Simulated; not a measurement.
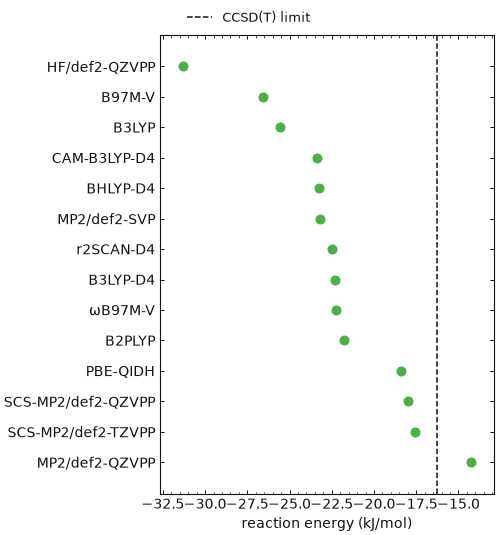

Electronic reaction energy of GaHOBr₂ ([OH][Ga]([Br])[Br]) + HF (F) → GaBr₂F ([F][Ga]([Br])[Br]) + H₂O (O) (SMILES in brackets) at several levels (functionals in def2-TZVPP unless a basis is named), isolated molecules at PBE0-D4 triple-zeta geometries, minima by their frequencies, no zero-point or thermal terms. The line is frozen-core CCSD(T) at the basis limit (MP2 extrapolated from triple and quadruple zeta, plus CCSD(T) less MP2 in a smaller set). B2PLYP and PBE-QIDH hold a correlation term that converges slowly with the basis, so part of the distance to the limit is basis error. No dispersion term is added to B3LYP, B2PLYP and PBE-QIDH. The distance of MP2/def2-SVP, SCS-MP2/def2-QZVPP, SCS-MP2/def2-TZVPP and MP2/def2-QZVPP to the limit includes basis error.

Q: What do zero-point energy and temperature add?

A: Zero-point change 1.0 kJ/mol; at 298.15 K and 1 bar the CCSD(T) limit plus thermal terms gives an enthalpy of reaction of −15.2 and a free energy of −16.3 kJ/mol (harmonic PBE0-D4 modes, ideal gas).

Q: What range do the values span, the line included?

A: From −31.3 kJ/mol (HF/def2-QZVPP) to −14.3 kJ/mol (MP2/def2-QZVPP).

Note: no scalar relativity up to krypton; outer-core shells are correlated without core-valence functions, which makes the correlated values less sure.
